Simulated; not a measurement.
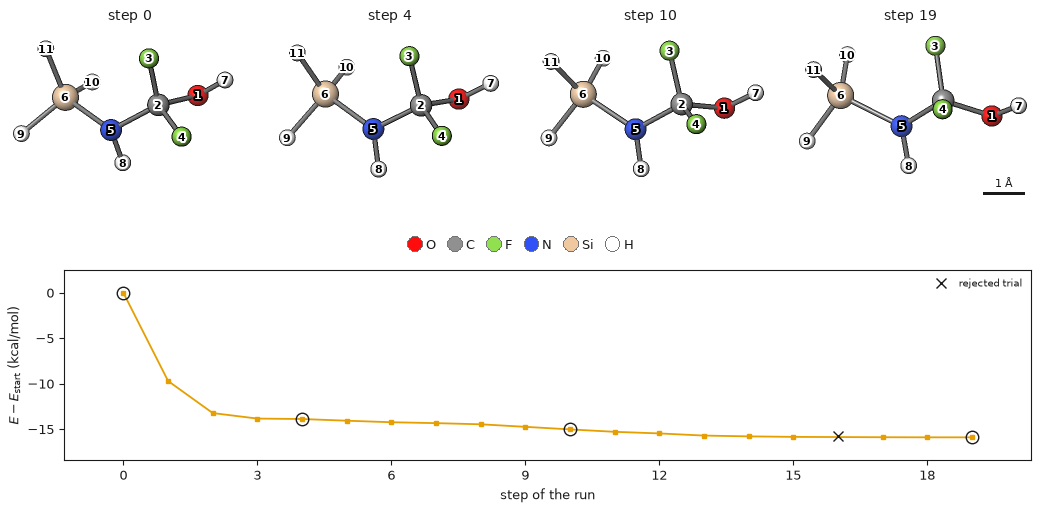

Frames of a relaxation of CH$_{5}$F$_{2}$NOSi (coarse preliminary run), marked on the history of the run. Style: ball-and-stick. Shown from a free direction.

The start comes from a force field.

The calculation used RKS PBE-D4/def2-SVP.

Input
```yaml
crystal:
  periodic: [false, false, false]
  atoms:
    - {symbol: O, position_ang: [0.431600, -1.817100, 0.129300]}
    - {symbol: C, position_ang: [-0.693000, -0.882600, 0.126500]}
    - {symbol: F, position_ang: [-1.057300, -0.649800, 1.397800]}
    - {symbol: F, position_ang: [-1.649200, -1.514100, -0.454000]}
    - {symbol: N, position_ang: [-0.418800, 0.306000, -0.607700]}
    - {symbol: Si, position_ang: [0.650800, 1.505000, -0.042300]}
    - {symbol: H, position_ang: [0.042800, -2.508400, 0.631300]}
    - {symbol: H, position_ang: [-0.094300, 0.020000, -1.515100]}
    - {symbol: H, position_ang: [0.655100, 2.597400, -0.997400]}
    - {symbol: H, position_ang: [2.005100, 0.898200, 0.054900]}
    - {symbol: H, position_ang: [0.192500, 1.988400, 1.297300]}
basis:
  gaussian: {orbitals: def2-SVP}
hamiltonian: {xc: pbe, dispersion: d4}
relax: {f_tol: 0.03, max_steps: 200}
```

Run as
```bash
dft run in.yaml --threads 4 --pin off --events-out ev --progress --plain --max-ram 10444MiB
```

Describe the path.

Answer. Over 18 accepted moves (19 points after the start) the energy falls by 15.9 kcal/mol. Largest force component: 3.5 eV/Å at the start, 0.025 eV/Å at the end. The line search rejected the trial step at point 16 of the run, counted from 0. The atom that moves furthest after the best rigid fit is F3 (1.05 Å). Largest moves by element: F 1.05 Å, H 0.96 Å, O 0.70 Å, N 0.52 Å, C 0.29 Å, Si 0.15 Å. Some distances before and after: C2–F4 1.285 → 1.397 Å, O1–C2 1.462 → 1.365 Å, N5–Si6 1.703 → 1.766 Å, Si6–H9 1.451 → 1.502 Å. Among the angles between lasting bonds that change: Si6–N5–H8 107.3° → 121.3°, C2–O1–H7 98.8° → 107.2°, C2–N5–H8 106.9° → 113.9°. From step 0 to 4: H10 moves most (0.39 Å), energy −13.9 kcal/mol. From step 4 to 10: F3 moves most (0.43 Å), energy −1.14 kcal/mol. From step 10 to 19: H7 moves most (0.57 Å), energy −0.87 kcal/mol.

| step | E − E(0), kcal/mol | largest force component, eV/Å | note |
| --- | --- | --- | --- |
| 0 | 0.00 | 3.5436 |  |
| 1 | -9.69 | 2.5323 |  |
| 2 | -13.22 | 0.6363 |  |
| 3 | -13.82 | 0.1450 |  |
| 4 | -13.87 | 0.3105 |  |
| 5 | -14.06 | 0.0858 |  |
| 6 | -14.23 | 0.0992 |  |
| 7 | -14.33 | 0.1071 |  |
| 8 | -14.45 | 0.4651 |  |
| 9 | -14.73 | 0.1786 |  |
| 10 | -15.01 | 0.0996 |  |
| 11 | -15.28 | 0.2729 |  |
| 12 | -15.46 | 0.1685 |  |
| 13 | -15.69 | 0.1610 |  |
| 14 | -15.78 | 0.1605 |  |
| 15 | -15.84 | 0.1010 |  |
| 16 | -15.72 | 0.4339 | rejected |
| 17 | -15.88 | 0.0319 |  |
| 18 | -15.88 | 0.0372 |  |
| 19 | -15.89 | 0.0254 |  |

The run behind this (11 atoms in its input) took 16 s of wall time on 4 threads of Intel Xeon Platinum 8559C. The host was shared with other jobs. The program was a development build.
